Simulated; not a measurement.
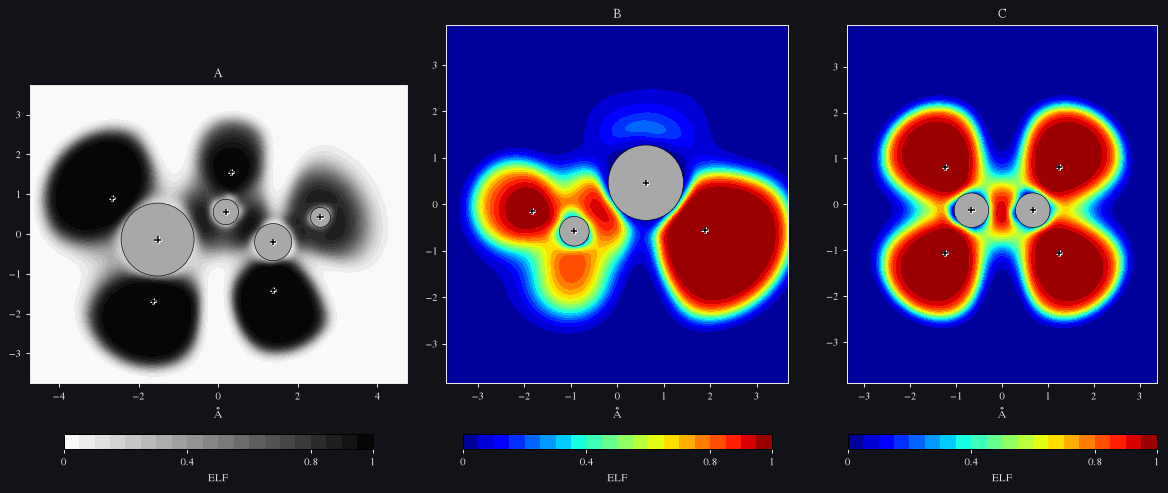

The electron localisation function of 3 systems, each on a plane through atoms (crosses mark nuclei in the plane; grey discs cover the cores).

These are results of an electronic-structure code, isolated molecule in a Gaussian basis; Kohn-Sham density functional theory, functional PBE0, not measurements.

System 1: C2H4FLi, the plane of atoms C1, C2 and H5. Geometry: PBE0-D3(BJ)/def2-SVP.

```yaml
atoms:
  - { symbol: C, position_ang: [0.2072, 0.3123, 0.4374] }
  - { symbol: C, position_ang: [-0.1284, 0.3868, -0.8547] }
  - { symbol: F, position_ang: [0.4693, -3.2856, -0.5255] }
  - { symbol: Li, position_ang: [0.8416, -1.7842, -0.5391] }
  - { symbol: H, position_ang: [-0.9853, -0.1669, -1.2567] }
  - { symbol: H, position_ang: [1.0471, 0.8828, 0.8469] }
  - { symbol: H, position_ang: [-0.3621, -0.3053, 1.1423] }
  - { symbol: H, position_ang: [0.4229, 1.0214, -1.5561] }
```

System 2: AlH5NS (SMILES [NH2][AlH2-][SH]) (charge −1), the plane of atoms Al1, N2 and H8. Geometry: PBE0-D3(BJ)/def2-SVPD.

```xyz
8

Al   -0.0465    0.6822    0.5311
N    -0.7458   -0.9574    1.0614
S     1.4049    0.5420   -1.3189
H    -1.3091    1.6245    0.1139
H     0.4767    0.1298   -2.2115
H     0.9484    1.2944    1.6641
H    -1.5602   -1.3247    0.5809
H    -0.1291   -1.7361    1.2686
```

System 3: BFGaH4N, the molecular plane. Geometry: r2SCAN-D4/def2-SVP.

```yaml
atoms:
  - { symbol: B, position_ang: [-0.4897, -1.3043, 0.1050] }
  - { symbol: F, position_ang: [-0.8031, -2.2777, 0.9716] }
  - { symbol: Ga, position_ang: [0.4899, 1.3682, -0.4711] }
  - { symbol: N, position_ang: [0.0099, -0.0748, 0.5800] }
  - { symbol: H, position_ang: [0.3208, 1.1901, -2.0027] }
  - { symbol: H, position_ang: [1.0151, 2.6141, 0.2993] }
  - { symbol: H, position_ang: [0.1054, 0.0001, 1.5932] }
  - { symbol: H, position_ang: [-0.6482, -1.5156, -1.0753] }
```

**Match each panel to its system.**

Panel A is system 3, BFGaH4N: the plane holds B, F, Ga, N and H. B–F (1.34 Å): the ELF peaks at about 0.85 between the atoms, as expected for a shared but strongly polarised pair. Panel B is system 2, AlH5NS: the plane holds Al, N and H. Al–N (1.86 Å): the ELF peaks at about 0.90 in the valence shell of N, 0.7 Å from its nucleus, and is about 0.70 at the midpoint. Panel C is system 1, C2H4FLi: the plane holds C and H. C–C (1.34 Å): the ELF peaks at about 0.95 between the atoms: a short, multiple covalent bond.

Time and hardware: 3 timed runs behind this (inputs of 8 atoms) took 5.7 to 8.7 s of wall time each, on 1 to 2 threads of Arm Neoverse N1 or Arm Neoverse V1. Launch command of the longest: `dft run input.yaml --threads 1 --pin off --max-ram 2610MiB --events-out events.jsonl --progress --plain --runs-dir runs`. The hosts were shared, and the program was a development build.
